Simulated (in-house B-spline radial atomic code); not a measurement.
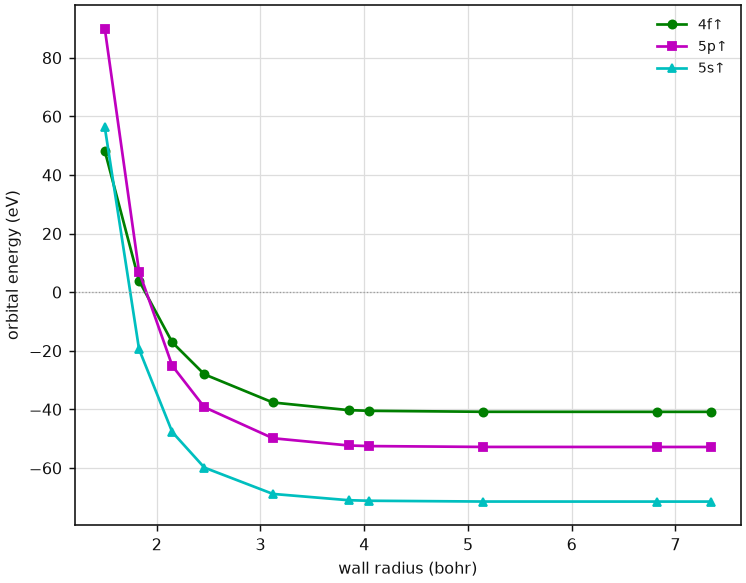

System: Dy³⁺ (Z = 66, 63 electrons), configuration [Xe] 4f9 (high spin). It is put inside a hard spherical wall of varying radius. Level of theory: non-relativistic PBE, spin-polarised, spherical fractional occupations, point nucleus, hard spherical wall, basis-set limit. Computed with an in-house B-spline radial code. The plot shows the outer orbital energies (spin up).

> Describe the level shifts under confinement.

The levels rise as the wall closes in: 4f↑ goes from −40.8 eV at 7.34 bohr to 48.2 eV at 1.5 bohr and passes zero between 2.15 and 1.83 bohr. On compression 4f↑ drops below 5p↑ between 2.15 and 1.83 bohr and 4f↑ drops below 5s↑ between 1.83 and 1.5 bohr; in each crossing pair the level of higher l rises less. The fastest to rise is 5p↑ (by 142.7 eV), the slowest 4f↑ (by 89.0 eV): the wall presses hardest on the most extended orbitals.

Timing: 10 timed runs behind this took 0.1 to 0.17 s of wall time each (median 0.12 s), on one thread (processor not recorded).
